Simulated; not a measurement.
# Infrared spectrum of AlGaN₂ from first principles

AlGaN₂ in the trigonal space group P3m1; a = 3.148 Å and c = 25.441 Å. Zone-centre modes computed with PBEsol by linear response (a plane-wave cutoff of 420 eV and 9 × 9 × 2 k-points), at the computed lattice constants. Each line is drawn with a width of 12 cm⁻¹, chosen for the plot; the lines are those of transverse modes, and the longitudinal ones of polar modes lie higher.

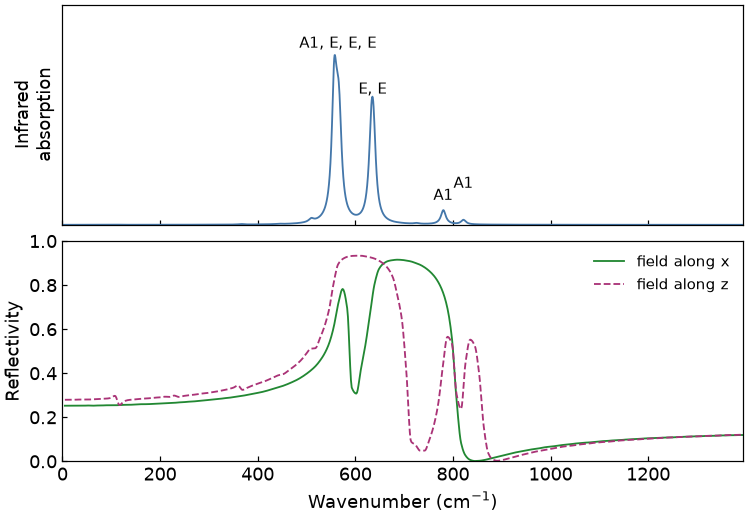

Of the 60 modes at the zone centre three are acoustic. The other 57 lie at 38 frequencies. The strongest infrared line is the A1 one at 556.8 cm⁻¹. With the field along x more than 80 % of the light is reflected from about 640 to 775 cm⁻¹: the reststrahlen band. The reflectivity treats each mode as an oscillator whose damping is assumed to be 2 % of its frequency.

The structure was drawn up for calculations; no measured crystal of this kind stands behind it.

Cost of the run (DFPT phonons, PBEsol, AlGaN2, 20 atoms, k-mesh 9×9×2, cutoff 420 eV): 15 min of wall time on 8 threads of Arm Neoverse V2, shared host.
